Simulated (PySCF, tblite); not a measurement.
# C5H7BCl2: geometry, infrared bands and NMR shifts

What infrared bands and NMR shifts should C5H7BCl2 (`CC1=C[C@@]1(C)B(Cl)Cl`) show?

The runs use tblite 0.8.0 and PySCF 2.14.0, with density-fitted response routines of our own; the level of theory stands in each step. All values are computed, except where a source is named. Atoms count from 0, in the outputs and in this text.

### Step 1. The starting structure

15 atoms, charge 0, multiplicity 1; geometry from: force field or distance geometry start.

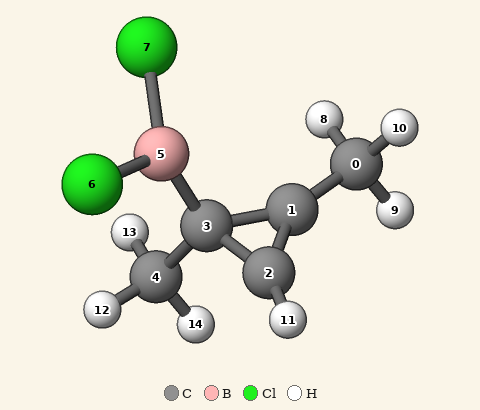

The starting geometry (carbon grey, boron pink, chlorine green, hydrogen white), atoms numbered.

### Step 2. Optimising the geometry with GFN2-xTB

Job settings and geometry (Å):

```
{"job": {"kind": "relax", "xc": "GFN2-xTB", "basis": "xTB"}, "charge": 0, "multiplicity": 1}
C     -2.189500     0.179900     0.206300
C     -0.843900    -0.246400    -0.229500
C      0.037900    -1.149900    -0.966600
C      0.552900    -0.098100    -0.201700
C      1.233400    -0.535100     1.113800
B      1.116700     1.131200    -1.019200
Cl     2.630000     0.905100    -2.057300
Cl     0.666200     2.845800    -0.494900
H     -2.105900     1.053400     0.886300
H     -2.705400    -0.651200     0.744300
H     -2.795700     0.463600    -0.687200
H      0.161600    -1.996400    -1.631200
H      2.287100    -0.801200     0.911000
H      1.220200     0.308400     1.827100
H      0.729800    -1.401000     1.577000
```

Started as:

```sh
$ OMP_NUM_THREADS=1 python probes_run.py task.json out
```

The driver reads the jobs from task.json and runs them one after another.

The log of the run:

```text
step      E/eV     max force
  0    -667.19016    6.688
  1    -668.41511    2.062
  2    -668.60382    3.131
  3    -668.75756    1.110
  4    -668.81383    0.893
  5    -668.85530    0.517
  6    -668.86823    0.417
  7    -668.87794    0.213
  8    -668.88168    0.188
  9    -668.88557    0.148
 10    -668.88811    0.133
 11    -668.88999    0.111
 12    -668.89107    0.110
 13    -668.89185    0.096
 14    -668.89242    0.059
 15    -668.89284    0.047
 16    -668.89316    0.049
 17    -668.89345    0.054
 18    -668.89375    0.044
 19    -668.89401    0.038
 20    -668.89425    0.045
 21    -668.89448    0.048
 22    -668.89468    0.035
 23    -668.89480    0.025
 24    -668.89486    0.020
 25    -668.89491    0.024
 26    -668.89497    0.028
 27    -668.89504    0.022
 28    -668.89509    0.017
 29    -668.89512    0.016
 30    -668.89516    0.018
 31    -668.89521    0.022
 32    -668.89528    0.027
 33    -668.89537    0.027
 34    -668.89547    0.028
 35    -668.89556    0.021
 36    -668.89561    0.020
 37    -668.89566    0.019
 38    -668.89572    0.024
 39    -668.89577    0.020
 40    -668.89581    0.013
 41    -668.89583    0.011
 42    -668.89585    0.017
 43    -668.89589    0.025
 44    -668.89593    0.025
 45    -668.89598    0.016
 46    -668.89603    0.021
 47    -668.89610    0.025
 48    -668.89623    0.046
 49    -668.89644    0.065
 50    -668.89676    0.069
 51    -668.89719    0.058
 52    -668.89786    0.086
 53    -668.89905    0.118
 54    -668.90124    0.180
 55    -668.90508    0.278
 56    -668.89710    0.608
 57    -668.91442    0.227
 58    -668.92094    0.220
 59    -668.93400    0.434
 60    -668.94764    0.303
 61    -668.96314    0.532
 62    -668.98455    0.444
 63    -669.00785    0.477
 64    -669.03454    0.544
 65    -669.05052    0.388
 66    -669.06532    0.503
 67    -669.07893    0.330
 68    -669.09350    0.227
 69    -669.10359    0.262
 70    -669.11147    0.239
 71    -669.11697    0.260
 72    -669.12324    0.151
 73    -669.12703    0.128
 74    -669.12947    0.124
 75    -669.13209    0.125
 76    -669.13395    0.116
 77    -669.13579    0.097
 78    -669.13788    0.109
 79    -669.14038    0.114
 80    -669.14278    0.100
 81    -669.14466    0.094
 82    -669.14607    0.094
 83    -669.14748    0.093
 84    -669.14865    0.113
 85    -669.15068    0.117
 86    -669.15239    0.107
 87    -669.15426    0.077
 88    -669.15501    0.060
 89    -669.15610    0.061
 90    -669.15663    0.056
 91    -669.15704    0.048
 92    -669.15730    0.039
 93    -669.15750    0.037
 94    -669.15765    0.031
 95    -669.15778    0.025
 96    -669.15787    0.032
 97    -669.15794    0.026
 98    -669.15801    0.016
 99    -669.15809    0.018
100    -669.15817    0.020
101    -669.15827    0.027
102    -669.15838    0.036
103    -669.15856    0.046
104    -669.15890    0.054
105    -669.15951    0.060
106    -669.16037    0.063
107    -669.16122    0.074
108    -669.16202    0.087
109    -669.16307    0.132
110    -669.16419    0.087
111    -669.16407    0.208
112    -669.16607    0.043
113    -669.16644    0.037
114    -669.16694    0.073
115    -669.16728    0.065
116    -669.16830    0.059
117    -669.16933    0.044
118    -669.17036    0.071
119    -669.16964    0.224
120    -669.16828    0.298
121    -669.17155    0.037
122    -669.17216    0.079
123    -669.17288    0.050
124    -669.17102    0.254
125    -669.17357    0.040
126    -669.17386    0.034
127    -669.17430    0.041
128    -669.17440    0.018
129    -669.17450    0.037
130    -669.17458    0.037
131    -669.17471    0.039
132    -669.17481    0.032
133    -669.17492    0.030
134    -669.17511    0.034
135    -669.17535    0.037
136    -669.17570    0.054
137    -669.17615    0.054
138    -669.17650    0.034
139    -669.17665    0.022
140    -669.17676    0.019
141    -669.17686    0.021
142    -669.17692    0.016
143    -669.17695    0.020
144    -669.17697    0.018
145    -669.17699    0.018
146    -669.17702    0.014
147    -669.17706    0.013
148    -669.17710    0.012
149    -669.17714    0.015
150    -669.17718    0.018
151    -669.17723    0.015
152    -669.17726    0.010
153    -669.17727    0.006
```

Relaxation path: (not every step is listed)

```
step  energy from step 0 (eV)  largest force (eV/Å)
   0                   0.0000                6.6878
   1                  -1.2250                2.0617
   2                  -1.4137                3.1310
   3                  -1.5674                1.1102
   4                  -1.6237                0.8931
   5                  -1.6651                0.5172
   6                  -1.6781                0.4166
   7                  -1.6878                0.2128
   8                  -1.6915                0.1875
  22                  -1.7045                0.0348
  36                  -1.7055                0.0197
  50                  -1.7066                0.0692
  64                  -1.8444                0.5436
  78                  -1.9477                0.1090
  92                  -1.9671                0.0391
 106                  -1.9702                0.0634
 120                  -1.9781                0.2976
 134                  -1.9850                0.0341
 148                  -1.9869                0.0121
 149                  -1.9870                0.0148
 150                  -1.9870                0.0181
 151                  -1.9871                0.0146
 152                  -1.9871                0.0099
 153                  -1.9871                0.0057
```

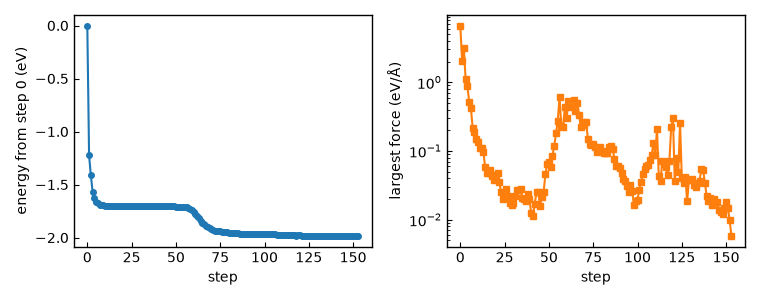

Energy and largest force along the relaxation.

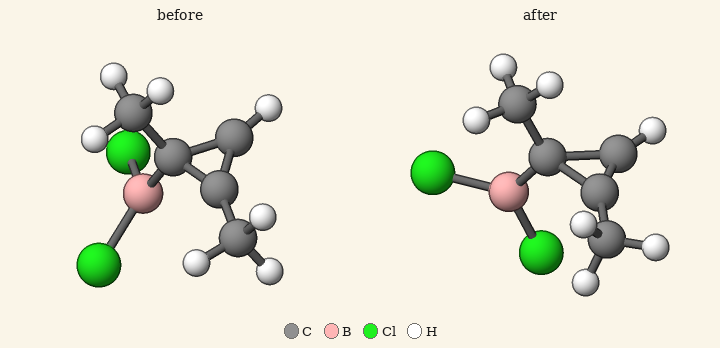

The geometry before (left) and after (right).

Distances of close pairs at the start and the end, largest changes first:

```
  bond  before (Å)  after (Å)  change (Å)
 C1–C2       1.462      1.288      -0.173
 C2–C3       1.399      1.538      +0.139
 C1–C3       1.405      1.542      +0.137
B5–Cl6       1.849      1.723      -0.126
B5–Cl7       1.849      1.734      -0.115
 C3–B5       1.580      1.546      -0.034
C0–H10       1.116      1.088      -0.028
 C0–H9       1.116      1.090      -0.027
```

The final coordinates are the input of the step that follows.

### Step 3. Harmonic vibrations with GFN2-xTB

Job settings and geometry (Å):

```
{"job": {"kind": "ir", "xc": "GFN2-xTB", "basis": "xTB"}, "charge": 0, "multiplicity": 1}
C     -2.128858     0.271596     0.343865
C     -0.923866    -0.248834    -0.294154
C     -0.252538    -0.974768    -1.120239
C      0.606294    -0.081902    -0.208978
C      1.304104    -0.770040     0.959497
B      1.238082     1.199737    -0.799546
Cl     2.696853     1.869106    -0.172896
Cl     0.464320     2.018352    -2.117418
H     -2.210359     1.341649     0.151604
H     -2.071673     0.127412     1.422544
H     -3.013011    -0.231888    -0.042546
H     -0.157159    -1.689752    -1.896513
H      2.298844    -1.101841     0.668072
H      1.412578    -0.085192     1.798519
H      0.731975    -1.635648     1.286277
```

The log of the run:

```text
mode    cm-1     km/mol
  1      40.7      0.07
  2      83.4      0.83
  3     105.7      0.24
  4     123.5      0.13
  5     138.1      0.70
  6     188.1      0.68
  7     212.3      2.24
  8     290.6      1.55
  9     331.3      0.33
 10     358.5      1.03
 11     414.9      2.61
 12     506.5     15.09
 13     508.7      5.72
 14     657.9     30.76
 15     676.7      9.11
 16     762.9    108.52
 17     841.1     31.79
 18     905.8      4.57
 19     981.1    172.76
 20    1009.4     26.89
 21    1020.5      4.22
 22    1062.6     11.95
 23    1075.2     42.91
 24    1187.9    140.71
 25    1207.3      1.19
 26    1383.6     13.29
 27    1409.7      6.01
 28    1447.6      7.12
 29    1454.5      7.26
 30    1491.6      6.65
 31    1498.0      8.10
 32    1924.0     22.16
 33    3000.4     10.76
 34    3012.4      6.19
 35    3018.6     23.37
 36    3026.4     11.28
 37    3027.7     43.54
 38    3032.4     18.63
 39    3256.9      2.16
```

The strongest bands and the atoms that carry them (share of the mass-weighted mode):

```
cm⁻¹  km/mol                         atoms
 658    30.8             H11 62 %, C2 23 %
 763   108.5                       B5 86 %
 841    31.8    B5 34 %, H11 22 %, C4 14 %
 981   172.8             H14 23 %, B5 19 %
1009    26.9              C0 22 %, C2 19 %
1075    42.9    H10 24 %, C1 19 %, C0 14 %
1188   140.7    C3 55 %, H14 13 %, B5 10 %
3028    43.5  H12 36 %, H13 32 %, H14 22 %
```

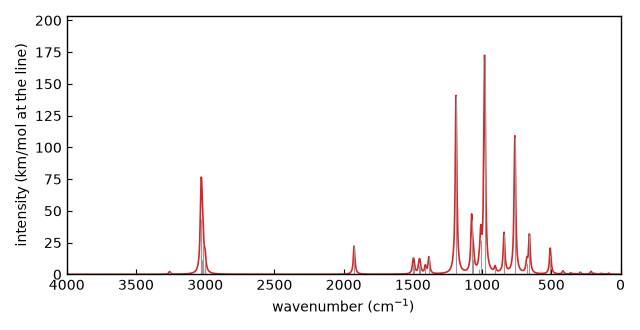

The infrared spectrum from these modes, unscaled. Lines are broadened to a width of 14 cm⁻¹ (Lorentzian).

### Step 4. NMR shieldings: PBE0/pcSseg-1

Same as in step 3 but for these lines:

```diff
@@ -1,2 +1,2 @@
-{"job": {"kind": "ir", "xc": "GFN2-xTB", "basis": "xTB"}, "charge": 0, "multiplicity": 1}
+{"job": {"kind": "nmr", "xc": "PBE0", "basis": "pcSseg-1"}, "charge": 0, "multiplicity": 1}
 C     -2.128858     0.271596     0.343865
```

Method: GIAO PBE0/pcSseg-1 NMR shielding, non-relativistic, gas phase.

The log of the run:

```text
coarse grid: 14104 points
cycle   1  E = -1139.2797004661  dE =  1.166e+00  |g| = 3.940e-01  |ddm| = 3.620e+00
cycle   2  E = -1139.2815472634  dE = -1.847e-03  |g| = 4.052e-01  |ddm| = 8.198e-01
cycle   3  E = -1139.3225779938  dE = -4.103e-02  |g| = 4.905e-02  |ddm| = 4.180e-01
cycle   4  E = -1139.3231154894  dE = -5.375e-04  |g| = 2.099e-02  |ddm| = 8.230e-02
cycle   5  E = -1139.3232122810  dE = -9.679e-05  |g| = 8.132e-03  |ddm| = 2.837e-02
cycle   6  E = -1139.3232263689  dE = -1.409e-05  |g| = 3.126e-03  |ddm| = 1.028e-02
cycle   7  E = -1139.3232285251  dE = -2.156e-06  |g| = 8.931e-04  |ddm| = 3.361e-03
final grid: 128344 points
cycle   8  E = -1139.3665432106  dE = -4.289e-05  |g| = 7.748e-03  |ddm| = 3.411e-02
cycle   9  E = -1139.3665396748  dE =  3.536e-06  |g| = 8.306e-03  |ddm| = 1.737e-02
cycle  10  E = -1139.3665576476  dE = -1.797e-05  |g| = 1.148e-03  |ddm| = 1.002e-02
cycle  11  E = -1139.3665578939  dE = -2.463e-07  |g| = 3.601e-04  |ddm| = 1.491e-03
cycle  12  E = -1139.3665579248  dE = -3.088e-08  |g| = 9.605e-05  |ddm| = 4.028e-04
cycle  13  E = -1139.3665579267  dE = -1.876e-09  |g| = 4.043e-05  |ddm| = 1.166e-04
cycle  14  E = -1139.3665579271  dE = -3.738e-10  |g| = 9.843e-06  |ddm| = 4.826e-05
converged SCF energy = -1139.3665579271

GIAO shielding tensors (ppm)
atom      isotropic    diamagn.    paramagn.     s11        s22        s33       span
  0 C      174.372     247.532     -73.160    160.739    174.331    188.045     27.306
  1 C       56.663     262.728    -206.064    -74.875     92.058    152.807    227.683
  2 C       75.551     254.897    -179.346    -46.229    115.205    157.678    203.907
  3 C      157.521     249.272     -91.751     90.220    140.870    241.472    151.252
  4 C      160.151     245.493     -85.342    129.717    163.711    187.026     57.309
  5 B       38.744     191.110    -152.366    -14.388     48.533     82.086     96.474
  6 Cl     686.837    1147.584    -460.748    396.017    733.929    930.563    534.546
  7 Cl     711.154    1147.964    -436.810    430.086    757.935    945.441    515.355
  8 H       29.457      28.768       0.690     24.402     28.938     35.033     10.631
  9 H       29.493      29.266       0.227     24.703     27.984     35.791     11.088
 10 H       29.181      26.958       2.223     24.435     27.065     36.043     11.608
 11 H       25.331      34.745      -9.413     22.992     25.341     27.661      4.670
 12 H       29.757      29.400       0.357     25.731     28.236     35.303      9.572
 13 H       29.785      30.302      -0.517     25.990     28.312     35.054      9.064
 14 H       31.551      30.291       1.260     27.141     29.842     37.670     10.529
```

Wall time 71 s (1 thread of Intel Xeon at 2.50GHz, shared host); peak memory 0.83 GiB.

Shifts follow as δ = σ(reference) − σ, with reference shieldings (ppm) from runs at the same level and on the same kind of geometry: ¹H TMS 31.72, ¹³C TMS 186.9, ¹¹B BF3·OEt2 100.1, ³⁵Cl HCl 950. The references are single molecules in the gas phase. Atoms listed in one row are averaged.

```
        atoms                           environment  σ (ppm)  δ (ppm)  δ scaled to CDCl3
           C1       fully substituted alkene carbon     56.7    130.3              125.2
           C2                             alkene CH     75.6    111.4              106.8
           C3            three-membered-ring carbon    157.5     29.4               26.8
           C4                         methyl carbon    160.2     26.8               24.2
           C0                 allylic methyl carbon    174.4     12.6               10.3
          H11              hydrogen on an alkene CH    25.33     6.39               6.13
  H8, H9, H10  hydrogen on an allylic methyl carbon    29.38     2.34               2.31
H12, H13, H14           hydrogen on a methyl carbon    30.36     1.35               1.38
           B5               boron bonded to C, 2 Cl     38.7     61.3                  –
     Cl6, Cl7                  chlorine bonded to B      699      251                  –
```

The scaled column applies a straight-line fit of computed shieldings to shifts measured in CDCl3, with any fitted terms for Cl, Br or S neighbours (root-mean-square error 0.16 ppm for H, 1.9 ppm for C).

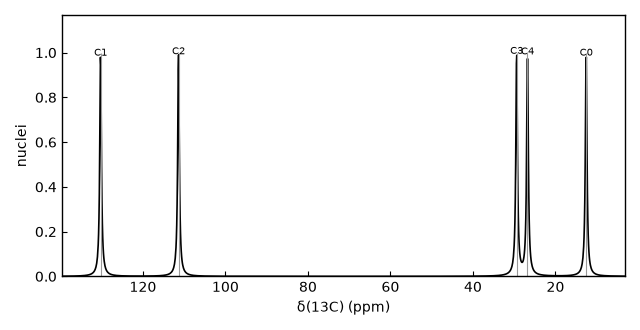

¹³C lines at the computed shifts, without couplings. Lines are broadened to a width of 0.47 ppm (Lorentzian).

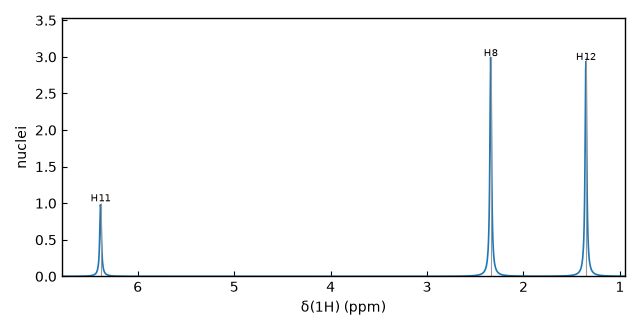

¹H lines at the computed shifts, without couplings. Lines are broadened to a width of 0.02 ppm (Lorentzian).

The run also stored atomic charges by several schemes (e):

```
   atoms  Mulliken    IAO  Hirshfeld  ESP fit
      C0     -0.17  -0.43      -0.10    -0.61
      C1     -0.08   0.06       0.02     0.21
      C2     -0.08  -0.16      -0.05    -0.50
      C3     -0.53  -0.13      -0.09     0.43
      C4     -0.13  -0.43      -0.14    -0.49
      B5      0.56   0.11       0.14     0.03
Cl6, Cl7     -0.20  -0.06      -0.07    -0.11
```

ESP fit charges:

C0 -0.61; C1 0.21; C2 -0.50; C3 0.43; C4 -0.49; B5 0.03; Cl6 -0.10; Cl7 -0.12; H8 0.19; H9 0.18; H10 0.20; H11 0.25; H12 0.11; H13 0.09; H14 0.12

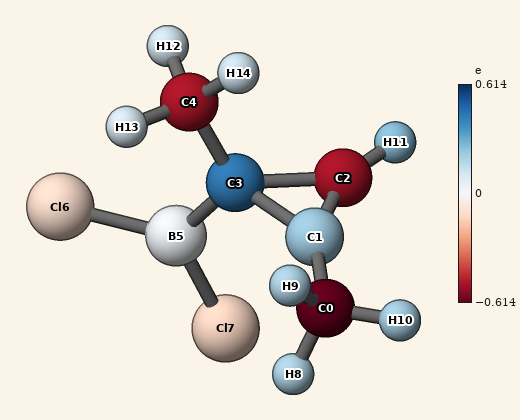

ESP fit charges, as colours on the atoms.

Mayer bond orders: C0–C1 1.13, C1–C2 1.69, C2–C3 0.89, C3–C4 1.02, C3–B5 0.97, B5–Cl6 1.15, B5–Cl7 1.14, C3–C1 0.87.

Ring of atoms C1, C2, C3: NICS(0) -33.2, NICS(1) -6.7, NICS(1)zz -18.4 ppm (means of both faces).

The two faces differ (NICS(1)zz -21.3 and -15.5 ppm).

In rings of three or four atoms NICS is ruled by the nearby σ bonds, so it says little on aromaticity.

### Step 5. Outcome

```
                                                                quantity                               value
                               strongest single infrared mode (GFN2-xTB)                981 cm⁻¹, 173 km/mol
                                            zero-point energy (GFN2-xTB)                       66.7 kcal/mol
                                  ¹³C shifts against TMS (PBE0/pcSseg-1)  130.3, 111.4, 29.4, 26.8, 12.6 ppm
  ¹H shifts against TMS (PBE0/pcSseg-1, means over atoms taken as alike)                6.39, 2.34, 1.35 ppm
                             ¹¹B shifts against BF3·OEt2 (PBE0/pcSseg-1)                            61.3 ppm
³⁵Cl shifts against HCl (PBE0/pcSseg-1, means over atoms taken as alike)                             251 ppm
```

In words: Over 153 steps the energy fell by 1.987 eV; of the close pairs, C1–C2 changed most, 1.462 to 1.288 Å. All 39 modes are real, so the xTB geometry is a minimum. The strongest single mode, at 981 cm⁻¹, is spread over many atoms; the largest shares are those of H14, B5. Unscaled tight-binding wavenumbers are off by several per cent, some by more. Its intensities can rank the bands wrongly. The most deshielded hydrogen is H11 (hydrogen on an alkene CH), at 6.39 ppm: olefinic region. At PBE0/pcSseg-1: The widest tensor belongs to Cl6, Cl7: span 525 ppm, with a paramagnetic part of -449 ppm.
